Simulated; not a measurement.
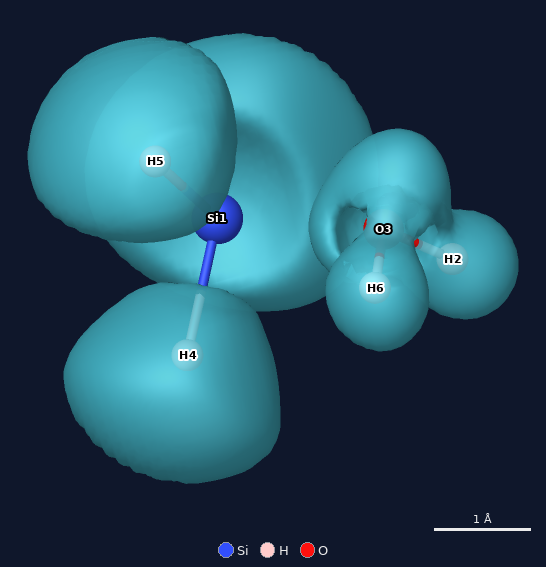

Figure 1: H₂Si···H₂O. Isosurface of the electron localisation function at 0.8 (cyan), seen at a tilt. Core shells and regions of very low density are left out.

All numbers below come from an electronic-structure code, RKS PBE0/def2-TZVP.

Input file:

```
crystal:
  periodic: [false, false, false]
  atoms:
    - { symbol: Si, position_ang: [-1.032735, 0.729197, -0.773919] }
    - { symbol: H, position_ang: [1.53707, -0.10915, -0.417569] }
    - { symbol: O, position_ang: [1.520061, -0.338965, 0.520711] }
    - { symbol: H, position_ang: [-1.700428, -0.551417, -0.281543] }
    - { symbol: H, position_ang: [-1.55855, 1.529768, 0.410026] }
    - { symbol: H, position_ang: [1.234583, -1.259433, 0.542495] }
basis:
  gaussian: { orbitals: def2-TZVP }
hamiltonian:
  xc: pbe0
relax:
  f_tol: 0.03
  max_steps: 50
output:
  orbitals: {}
```

Run with:

```sh
dft run input.yaml --threads 2 --pin off --max-ram 3072MiB --backend cpu --events-out ev --progress --plain --runs-dir out
```

The fields are those of the relaxed geometry.

**What do the ELF domains correspond to?**

The ELF exceeds this value in two regions around hydrogen nuclei, one lobe on Si, pointing away from the bonds (lone pairs) and one joined region spread over several atoms (H, O), in which their bonds and any lone pairs are merged.

Values along some short contacts:
Si1···O3 (2.06 Å): the ELF peaks at about 0.90 in the valence shell of O, 0.6 Å from its nucleus, and is about 0.55 at the midpoint. O–H (0.96 Å): the ELF climbs to about 1 towards the hydrogen, as it does in any bond to H; a covalent bond by its length.

Run time: the PBE0/def2-TZVP relaxation behind this (6 atoms in its input) needed 12 s on 2 threads of Arm Neoverse V1, with a peak memory of 0.13 GiB. The host was shared with other jobs. The program was a development build.
